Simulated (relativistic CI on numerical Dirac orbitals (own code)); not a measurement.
```
atom Nb  Z=41  charge=5  electrons=36
nucleus A=93  rms_radius_fm=4.3240
hamiltonian dirac-coulomb  breit=on  qed=on  c_scale=1
orbitals kli  potential=per-configuration
slater_scale 0.8
correlation none
mixing on
configurations
  [Ar] 3d10 4s2 4p6
  [Ne] 3s2 3p5 3d10 4s2 4p6 4d
end
absorption M2,3 T=10 lorentz=2 gauss=0.4
crystal_field D4h 10Dq=26850 Ds=430 Dt=50
```

Multiplet model: relativistic Dirac–Coulomb–Breit theory, one configuration a step, Slater integrals scaled by 0.8, 10 K, Voigt broadening (Lorentzian 2 eV, Gaussian 0.4 eV full widths), computed with a radial Dirac CI code.

The M₂,₃ X-ray absorption spectrum that results:

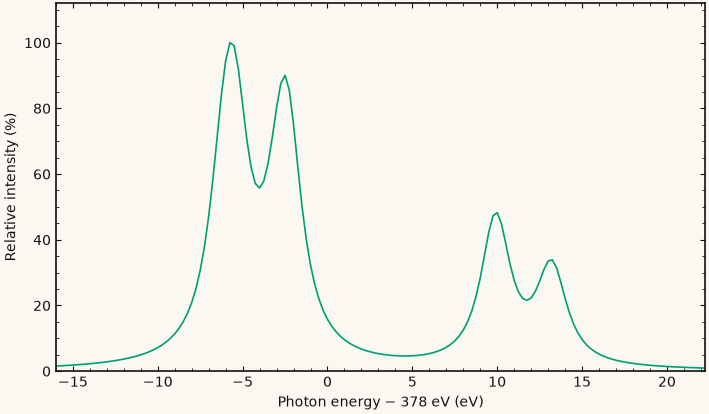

The main maxima lie at 372.3 eV (100), 375.5 eV (90), 387.9 eV (48) and 391.2 eV (34), heights in % of the largest; the centroid is at 378.2 eV. The lower edge holds 0.71 of the intensity (branching ratio, edges parted at 382 eV), and the core spin-orbit splitting of the orbitals is 15.8 eV. The ground state has S = 0.00.

Caveat: free-ion energies, so absolute edge positions are off by a few eV from solids.
